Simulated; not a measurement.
Geometry relaxation, with input and output: C2H4O2Si (charge +1)

- system: C2H4O2Si, charge +1, multiplicity 2
- method: r2SCAN/def2-SVP, UKS

The geometry comes from this level: PBE0-D4/def2-TZVP. Figures and captions count atoms from 1; the log counts them from 0 in places.

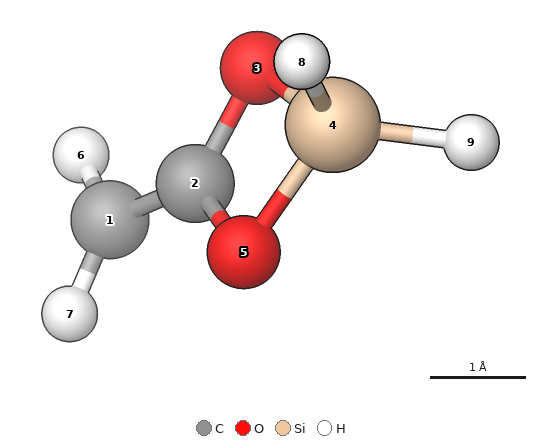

**Figure 1.** The structure as given in the input (ball-and-stick view, seen at a tilt; atoms are numbered from 1 in the order of the input). Bond lengths as drawn: C–C 1.32 Å, C–H 1.08 Å, C–O 1.38 Å, H–Si 1.48 Å and O–Si 1.68 Å.

Input file:
```yaml
basis:
  gaussian: {orbitals: def2-SVP}
crystal:
  periodic: [false, false, false]
  atoms:
    - {symbol: C, position_ang: [0.527300, 1.358500, -1.129600]}
    - {symbol: C, position_ang: [0.157300, 0.383100, -0.322900]}
    - {symbol: O, position_ang: [-0.585200, 0.473600, 0.838200]}
    - {symbol: Si, position_ang: [-0.440000, -1.190500, 0.978300]}
    - {symbol: O, position_ang: [0.421700, -0.967300, -0.442100]}
    - {symbol: H, position_ang: [0.243100, 2.374800, -0.904500]}
    - {symbol: H, position_ang: [1.111300, 1.132600, -2.008400]}
    - {symbol: H, position_ang: [-1.701100, -1.949600, 0.840800]}
    - {symbol: H, position_ang: [0.354100, -1.661500, 2.132900]}
total_charge: 1
magnetization: {spin_polarized: true, initial_magnetization: 1}
hamiltonian: {xc: r2scan}
relax: {}
```

Machine: 1 thread of Intel Xeon @ 2.50GHz (Skylake/Cascade Lake), 12 GiB of memory available, shared host.

Command:
```bash
dft run in.yaml --threads 1 --pin off --max-ram 3480MiB --events-out events.jsonl --progress --plain --runs-dir runs
```

Output:
```
The last accepted step is kept in runs//last_step.txt (removed where the run ends without a failure and the disk answers)
Functional definition: r2SCAN
  name "r2SCAN"
  parameter k0 = 0.174
  parameter k1 = 0.065
  parameter a1 = 4.9479
  exchange = r2scan_x(k0 = k0, k1 = k1, a1 = a1)
  correlation = r2scan_c
1030 factors; their error is unknown
mean field evaluation 1: about -14072.1623 eV, gradient 6.1e1 eV
mean field evaluation 2: about -13903.7618 eV, gradient 1.6e2 eV
mean field evaluation 4: about -14090.1072 eV, gradient 1.5e1 eV
mean field evaluation 8: about -14091.1501 eV, gradient 2.1e-1 eV
mean field evaluation 16: about -14091.0938 eV, gradient 1.7e-3 eV
mean field -14091.09384632 eV, -517.8381475657 hartree, gradient 7.2e-5 eV, S^2 0.755919; 0 other end points of the search recorded, 0 dependent functions left out
the calculation of the forces begins
reference -14091.09385641 eV, -517.8381479365 hartree; 23, 22 occupied and 71, 72 virtual orbitals, 1030 factors
relax step   1: F+E_penalty+E_count = -14091.09384632 eV  Δ(F+E_penalty+E_count) = +0.000e0 eV  max|allowed force component| = 5.346e0 eV/Å  Δτ_max = 0.0000 Å  (33 SCF iters, accepted)
these checks for a lower state are left out or cut short: starts, cluster_reference, orbital_swaps, neighbouring_geometries, increment
1030 factors; their error is unknown
mean field -14091.51773738 eV, -517.8537252748 hartree, gradient 1.4e-5 eV, S^2 0.754979; 0 other end points of the search recorded, 0 dependent functions left out
the calculation of the forces begins
reference -14091.51774751 eV, -517.8537256471 hartree; 23, 22 occupied and 71, 72 virtual orbitals, 1030 factors
relax step   2: F+E_penalty+E_count = -14091.51773738 eV  Δ(F+E_penalty+E_count) = -4.239e-1 eV  max|allowed force component| = 2.635e0 eV/Å  Δτ_max = 0.0465 Å  (36 SCF iters, accepted)
these checks for a lower state are left out or cut short: starts, cluster_reference, orbital_swaps, neighbouring_geometries, increment
1030 factors; their error is unknown
mean field evaluation 32: about -14091.7231 eV, gradient 1.3e-5 eV
mean field -14091.72308494 eV, -517.8612716585 hartree, gradient 1.4e-5 eV, S^2 0.754566; 0 other end points of the search recorded, 0 dependent functions left out
the calculation of the forces begins
reference -14091.72309512 eV, -517.8612720327 hartree; 23, 22 occupied and 71, 72 virtual orbitals, 1030 factors
relax step   3: F+E_penalty+E_count = -14091.72308494 eV  Δ(F+E_penalty+E_count) = -2.053e-1 eV  max|allowed force component| = 9.598e-1 eV/Å  Δτ_max = 0.0608 Å  (35 SCF iters, accepted)
these checks for a lower state are left out or cut short: starts, cluster_reference, orbital_swaps, neighbouring_geometries, increment
1030 factors; their error is unknown
mean field -14091.74028452 eV, -517.8619037316 hartree, gradient 2.0e-5 eV, S^2 0.754621; 0 other end points of the search recorded, 0 dependent functions left out
the calculation of the forces begins
reference -14091.74029471 eV, -517.8619041060 hartree; 23, 22 occupied and 71, 72 virtual orbitals, 1030 factors
relax step   4: F+E_penalty+E_count = -14091.74028452 eV  Δ(F+E_penalty+E_count) = -1.720e-2 eV  max|allowed force component| = 2.823e-1 eV/Å  Δτ_max = 0.0187 Å  (36 SCF iters, accepted)
these checks for a lower state are left out or cut short: starts, cluster_reference, orbital_swaps, neighbouring_geometries, increment
1030 factors; their error is unknown
mean field -14091.74216690 eV, -517.8619729077 hartree, gradient 1.7e-5 eV, S^2 0.754599; 0 other end points of the search recorded, 0 dependent functions left out
the calculation of the forces begins
reference -14091.74217709 eV, -517.8619732820 hartree; 23, 22 occupied and 71, 72 virtual orbitals, 1030 factors
relax step   5: F+E_penalty+E_count = -14091.74216690 eV  Δ(F+E_penalty+E_count) = -1.882e-3 eV  max|allowed force component| = 9.742e-2 eV/Å  Δτ_max = 0.0089 Å  (37 SCF iters, accepted)
these checks for a lower state are left out or cut short: starts, cluster_reference, orbital_swaps, neighbouring_geometries, increment
1030 factors; their error is unknown
mean field -14091.74296333 eV, -517.8620021758 hartree, gradient 1.7e-5 eV, S^2 0.754604; 0 other end points of the search recorded, 0 dependent functions left out
the calculation of the forces begins
reference -14091.74297351 eV, -517.8620025501 hartree; 23, 22 occupied and 71, 72 virtual orbitals, 1030 factors
relax step   6: F+E_penalty+E_count = -14091.74296333 eV  Δ(F+E_penalty+E_count) = -7.964e-4 eV  max|allowed force component| = 1.684e-2 eV/Å  Δτ_max = 0.0033 Å  (29 SCF iters, accepted)
these checks for a lower state are left out or cut short: starts, cluster_reference, orbital_swaps, neighbouring_geometries, increment
1030 factors; their error is unknown
mean field -14091.74298157 eV, -517.8620028464 hartree, gradient 1.7e-5 eV, S^2 0.754603; 0 other end points of the search recorded, 0 dependent functions left out
the calculation of the forces begins
reference -14091.74299176 eV, -517.8620032207 hartree; 23, 22 occupied and 71, 72 virtual orbitals, 1030 factors
relax step   7: F+E_penalty+E_count = -14091.74298157 eV  Δ(F+E_penalty+E_count) = -1.825e-5 eV  max|allowed force component| = 3.717e-3 eV/Å  Δτ_max = 0.0009 Å  (28 SCF iters, accepted)
1030 factors; their error is unknown
mean field evaluation 64: about -14090.3355 eV, gradient 1.4e1 eV
```

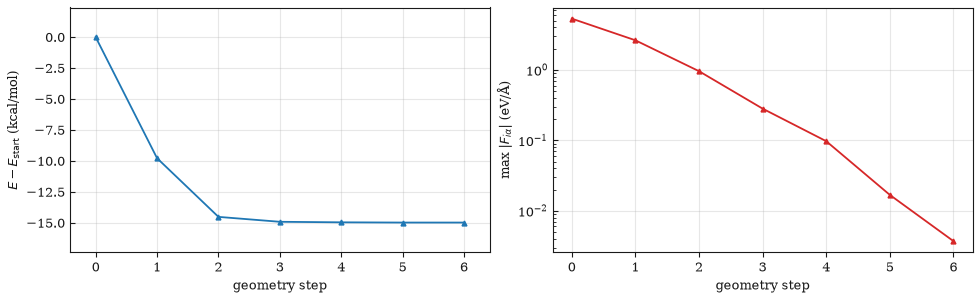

**Figure 2.** Progress of the relaxation, step by step (the first geometry is step 0 here and step 1 in the log).

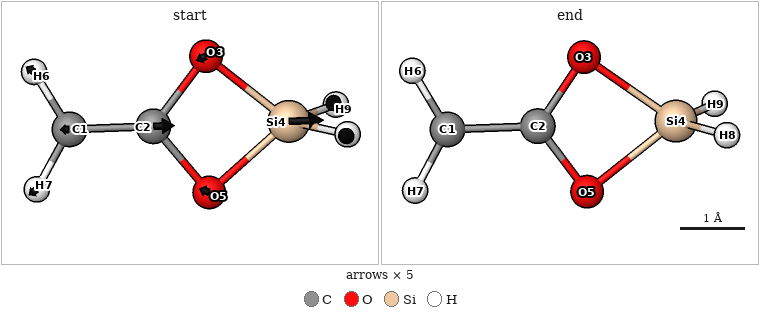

**Figure 3.** Before (left) and after (right) the relaxation, at one scale (ball-and-stick view, seen at a tilt). The black arrows give the displacements, magnified 5 times. Over 6 geometry steps the energy falls by 15.0 kcal/mol. Largest force component: 5.3 eV/Å at the start, 0.0037 eV/Å at the end. Si4 moves most after the best rigid fit: 0.11 Å. By element the largest moves are Si 0.11 Å, H 0.07 Å, C 0.07 Å, O 0.04 Å. Among the contacts that change: O3–Si4 1.676 → 1.780 Å, C1–C2 1.319 → 1.419 Å, C2–O3 1.381 → 1.310 Å, C1–H6 1.079 → 1.093 Å. Among the angles that change: H8–Si4–H9 111.5° → 122.7°, O3–Si4–O5 80.9° → 74.2°, O3–C2–O5 103.9° → 110.1°. (Atoms are counted from 1 in the order of the input.)

```
mean field -14091.74298157 eV, -517.8620028464 hartree, gradient 1.7e-5 eV, S^2 0.754603; 1 other end points of the search recorded, 0 dependent functions left out
the calculation of the forces begins
reference -14091.74299176 eV, -517.8620032207 hartree; 23, 22 occupied and 71, 72 virtual orbitals, 1030 factors
Total energy: -14091.74299176 eV, -517.8620032207 hartree
Atom 0 at     0.536273     1.381530    -1.148454 Å, force    -0.003486    -0.002264    -0.000194 eV/Å
Atom 1 at     0.137855     0.332096    -0.280769 Å, force     0.003717     0.001683     0.001040 eV/Å
Atom 2 at    -0.569693     0.488582     0.810249 Å, force    -0.000169    -0.002090    -0.002618 eV/Å
Atom 3 at    -0.471432    -1.273230     1.046679 Å, force     0.000932    -0.000023     0.000758 eV/Å
Atom 4 at     0.424529    -0.934106    -0.453916 Å, force    -0.002803     0.001683     0.000731 eV/Å
Atom 5 at     0.242188     2.406444    -0.910279 Å, force     0.001254     0.000187    -0.000221 eV/Å
Atom 6 at     1.126994     1.140329    -2.035321 Å, force     0.000711     0.000961     0.000471 eV/Å
Atom 7 at    -1.753542    -1.946028     0.795507 Å, force    -0.000321     0.000027    -0.000283 eV/Å
Atom 8 at     0.415329    -1.641917     2.159004 Å, force     0.000166    -0.000164     0.000315 eV/Å
Dipole moment:    -0.020792    -0.054179     0.044621 e Å
```

Trajectory as extended XYZ (Å, eV, eV/Å), 7 frames, from step=1 to step=7:
```
9
Properties=species:S:1:pos:R:3:forces:R:3 step=1 energy=-14091.09385
C     0.5273    1.3585   -1.1296    1.0353   2.7266  -2.2561
C     0.1573    0.3831   -0.3229   -2.0282  -5.3457   4.4205
O    -0.5852    0.4736    0.8382    1.0443   2.0780  -2.1254
Si   -0.4400   -1.1905    0.9783   -1.0892  -2.8702   2.3738
O     0.4217   -0.9673   -0.4421    0.7130   2.5529  -1.7042
H     0.2431    2.3748   -0.9045   -0.1390   0.5270   0.1035
H     1.1113    1.1326   -2.0084    0.2996  -0.1015  -0.4541
H    -1.7011   -1.9496    0.8408   -0.0216   0.2020  -0.2442
H     0.3541   -1.6615    2.1329    0.1857   0.2310  -0.1139
9
Properties=species:S:1:pos:R:3:forces:R:3 step=2 energy=-14091.51774
C     0.5312    1.3687   -1.1381    0.4163   1.0965  -0.9069
C     0.1460    0.3533   -0.2983   -0.9999  -2.6345   2.1783
O    -0.5817    0.4665    0.8341    0.7058   1.5106  -1.4598
Si   -0.4531   -1.2249    1.0068   -0.7624  -2.0084   1.6610
O     0.4171   -0.9628   -0.4359    0.5343   1.7566  -1.2417
H     0.2440    2.3952   -0.9104   -0.0537   0.1048   0.0621
H     1.1211    1.1402   -2.0256    0.0673  -0.0686  -0.0918
H    -1.7307   -1.9403    0.8070    0.0834   0.1267  -0.0770
H     0.3946   -1.6423    2.1431    0.0088   0.1164  -0.1240
9
Properties=species:S:1:pos:R:3:forces:R:3 step=3 energy=-14091.72308
C     0.5318    1.3703   -1.1393    0.1762   0.4650  -0.3846
C     0.1363    0.3283   -0.2777    0.1737   0.4556  -0.3760
O    -0.5624    0.4890    0.7982   -0.5454   0.1731   0.8282
Si   -0.4701   -1.2699    1.0440   -0.0231  -0.0613   0.0509
O     0.4224   -0.9201   -0.4539    0.2463  -0.9598  -0.1785
H     0.2391    2.3979   -0.9030    0.0191  -0.0646  -0.0159
H     1.1240    1.1317   -2.0281   -0.0374   0.0162   0.0559
H    -1.7526   -1.9391    0.7884   -0.0063  -0.0124   0.0091
H     0.4201   -1.6343    2.1542   -0.0031  -0.0119   0.0110
9
Properties=species:S:1:pos:R:3:forces:R:3 step=4 energy=-14091.74028
C     0.5367    1.3833   -1.1501   -0.0188  -0.0500   0.0415
C     0.1381    0.3328   -0.2814   -0.0455  -0.1182   0.0972
O    -0.5725    0.4921    0.8136    0.1867  -0.2134  -0.2484
Si   -0.4724   -1.2759    1.0489    0.0455   0.1208  -0.1001
O     0.4269   -0.9380   -0.4572   -0.1597   0.2823   0.1921
H     0.2444    2.4090   -0.9140   -0.0117   0.0007   0.0185
H     1.1278    1.1449   -2.0372    0.0038  -0.0215  -0.0012
H    -1.7537   -1.9493    0.7990   -0.0137  -0.0022  -0.0082
H     0.4131   -1.6453    2.1611    0.0135   0.0017   0.0087
9
Properties=species:S:1:pos:R:3:forces:R:3 step=5 energy=-14091.74217
C     0.5373    1.3843   -1.1508   -0.0391  -0.0974   0.0789
C     0.1390    0.3347   -0.2829   -0.0347  -0.0963   0.0811
O    -0.5685    0.4877    0.8087   -0.0255   0.0740   0.0219
Si   -0.4718   -1.2742    1.0475    0.0210   0.0533  -0.0434
O     0.4239   -0.9323   -0.4531    0.0428  -0.0237  -0.0649
H     0.2401    2.4055   -0.9070    0.0096   0.0607  -0.0272
H     1.1270    1.1364   -2.0347    0.0280   0.0345  -0.0505
H    -1.7539   -1.9462    0.7955   -0.0029  -0.0029   0.0009
H     0.4154   -1.6423    2.1595    0.0007  -0.0024   0.0032
9
Properties=species:S:1:pos:R:3:forces:R:3 step=6 energy=-14091.74296
C     0.5360    1.3819   -1.1490   -0.0032  -0.0138   0.0130
C     0.1380    0.3324   -0.2811   -0.0084  -0.0168   0.0124
O    -0.5699    0.4887    0.8101    0.0087  -0.0025  -0.0113
Si   -0.4714   -1.2733    1.0468    0.0026   0.0085  -0.0075
O     0.4244   -0.9341   -0.4541   -0.0027   0.0138   0.0032
H     0.2421    2.4064   -0.9094    0.0031   0.0043  -0.0073
H     1.1274    1.1396   -2.0351    0.0004   0.0081  -0.0039
H    -1.7534   -1.9460    0.7956   -0.0016  -0.0011  -0.0001
H     0.4154   -1.6418    2.1590    0.0012  -0.0004   0.0014
9
Properties=species:S:1:pos:R:3:forces:R:3 step=7 energy=-14091.74298
C     0.5363    1.3815   -1.1485   -0.0035  -0.0023  -0.0002
C     0.1379    0.3321   -0.2808    0.0037   0.0017   0.0010
O    -0.5697    0.4886    0.8102   -0.0002  -0.0021  -0.0026
Si   -0.4714   -1.2732    1.0467    0.0009   0.0000   0.0008
O     0.4245   -0.9341   -0.4539   -0.0028   0.0017   0.0007
H     0.2422    2.4064   -0.9103    0.0013   0.0002  -0.0002
H     1.1270    1.1403   -2.0353    0.0007   0.0010   0.0005
H    -1.7535   -1.9460    0.7955   -0.0003   0.0000  -0.0003
H     0.4153   -1.6419    2.1590    0.0002  -0.0002   0.0003
```

Results in brief:

- outcome: converged
- total energy: −517.862003 hartree
- basis functions: 94
- largest force: 0.004 eV/Å
- ⟨S²⟩: 0.755
- SCF solution under orbital rotations: stable
- wall time: 61 s
- peak memory: 0.21 GiB
